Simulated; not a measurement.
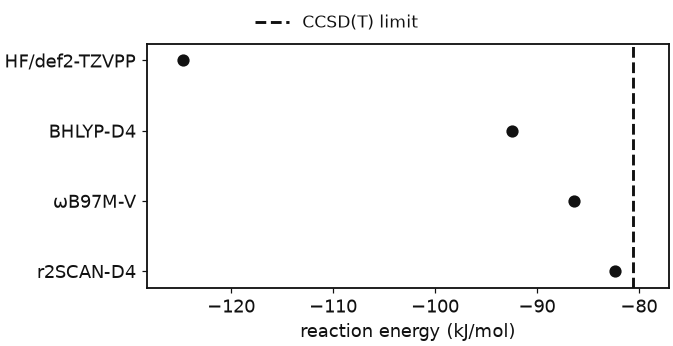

Electronic reaction energy of C₂H₈AlGaO (CO[CH2][AlH][GaH2]) + HCl (Cl) → GaH₂Cl ([Cl][GaH2]) + C₂H₇AlO (CO[CH2][AlH2]) (SMILES in brackets) at several levels (functionals in def2-TZVPP unless a basis is named), isolated molecules at PBE0-D4 triple-zeta geometries, minima by their frequencies, no zero-point or thermal terms. The line is frozen-core CCSD(T) at the basis limit (MP2 extrapolated from triple and quadruple zeta, plus CCSD(T) less MP2 in a smaller set).

> What range do the values span, the line included?

From −124.8 kJ/mol (HF/def2-TZVPP) to −80.6 kJ/mol (CCSD(T) limit).

> Which level comes closest to the line (CCSD(T) limit), and which misses most?

Closest r2SCAN-D4 (−82.4 kJ/mol), against −80.6 kJ/mol; farthest HF/def2-TZVPP (−124.8 kJ/mol).

Note: no scalar relativity up to krypton; outer-core shells are correlated without core-valence functions, which makes the correlated values less sure; one conformer of each flexible molecule.
